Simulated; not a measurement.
# Work function of B/Pt(110)

A slab of B/Pt(110) between vacuum on both sides (PBE, 4 × 6 k-points in the plane). The curve is the electrostatic potential energy of an electron, averaged over planes parallel to the surface; zero is the Fermi level.

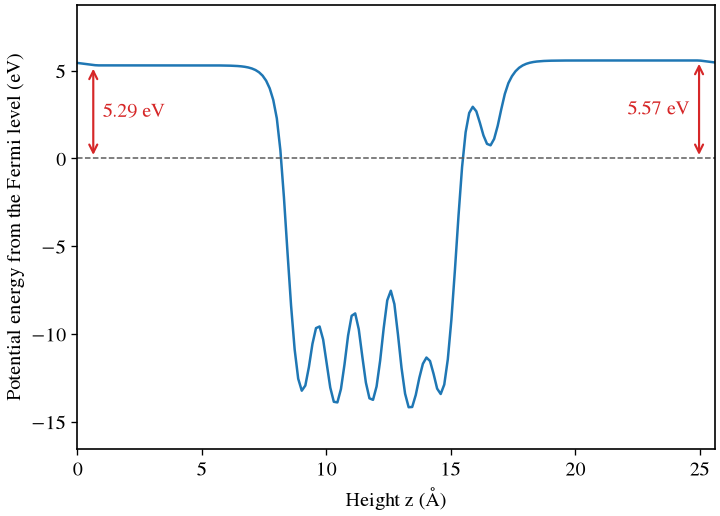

Away from the slab the potential is flat, and its height above the Fermi level is the work function: 5.57 eV on the upper face and 5.29 eV on the lower one. The difference of 0.28 eV is the step that the slab's dipole makes between its two sides. There is one B atom to 21.7 Å² of surface. B sits on the upper face alone, on top of metal atoms; whether it would rather sit elsewhere isn't told here. The lower face is bare. Near the atoms the curve depends on how their cores are smoothed; only its flat parts count here. With so few layers the work function can still change by about a tenth of an eV as the slab grows.

Unless a measurement is named, the values are calculated.

Cost of the run (relaxation of atoms and DOS, PBE, BPt10, 22 atoms, k-mesh 4×6×1, cutoff 420 eV): 11 min of wall time on 4 threads of Arm Neoverse V1, shared host.
